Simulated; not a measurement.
# LaBi: zone-centre modes as displacements

LaBi, hexagonal, space group P6₃/mmc (No. 194); a = 5.639 Å and c = 6.594 Å. The arrows show how the atoms move in two of the vibrations at the zone centre; half a period later all arrows turn round. Modes computed with r²SCAN by linear response (a plane-wave cutoff of 500 eV and 6 × 6 × 6 k-points), at the computed lattice constants.

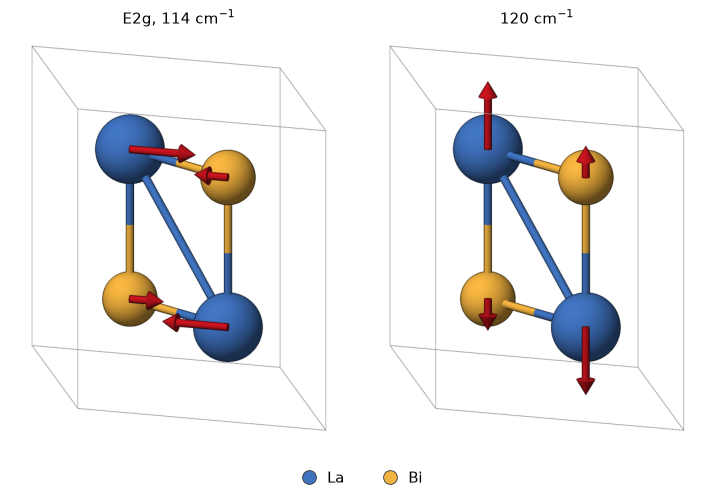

The E2g mode at 114 cm⁻¹ is twofold, so the motion can also point elsewhere; in it La has 71 % of the kinetic energy. The mode at 120 cm⁻¹: La has 75 % of the kinetic energy.

The structure was drawn up for calculations; no measured crystal of this kind stands behind it.

Measured cost: 4.3 min on 4 threads of Arm Neoverse V2, shared host (DFPT phonons, r2SCAN, LaBi, 4 atoms, k-mesh 6×6×6, cutoff 500 eV).
